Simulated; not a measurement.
System: C2H6BN···H2S.

```xyz
13

B    -0.1522    0.1332    0.8392
S     3.7877    0.7547    0.8154
N    -1.0386   -0.1869   -0.1098
C    -2.2992   -0.5010   -0.6879
C     0.3191   -0.0675   -0.6437
H     2.5035    0.4947    0.5083
H    -0.0001    0.3720    1.9886
H     3.4936    0.9722    2.1057
H    -3.0732   -0.4817    0.0812
H    -2.2792   -1.4962   -1.1436
H    -2.5587    0.2219   -1.4679
H     0.7916   -0.9936   -0.9771
H     0.5058    0.7783   -1.3084
```

The product side of a reaction path; geometry: PBE0-D4/def2-TZVP; a saddle point, not a minimum.

The calculation used RKS PBE0-D4/def2-TZVPP.

What will maps of the electron density and electron localisation function show?

C5···H6 (2.53 Å): the density falls to about 0.07 e/Å³ on the way; the ELF dips to about 0.05 between them.
B–N (1.34 Å): the density is about 2 e/Å³ at the midpoint; the ELF peaks at about 0.85 between the atoms (a short, strongly polar bond).
C–N (1.42 Å): ρ is about 2 e/Å³ halfway; the ELF peaks at about 0.95 between the atoms, as expected for localised, covalent bonding.
C–B (1.57 Å): the density is about 1.3 e/Å³ at the midpoint; the ELF peaks at about 0.85 between the atoms: a shared electron pair.

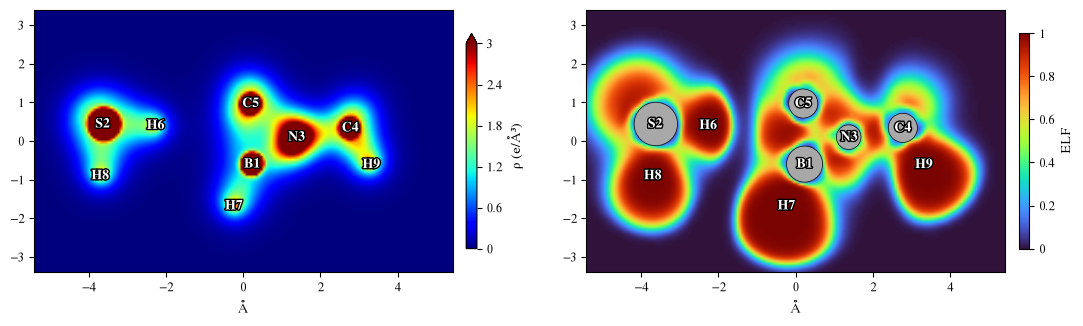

Computed electron density and electron localisation function on the plane of atoms C5, B1 and H7, in this order. Grey discs cover the atomic cores in the ELF map. 

The PBE0-D4/def2-TZVPP run behind this (13 atoms in its input) took 2.4 s of wall time on 8 threads of virtual AMD Turin. The command was `dft run in.yaml --threads 8 --pin off --events-out ev --progress --plain --max-ram 19148MiB`. The host was shared, and the program was a development build.
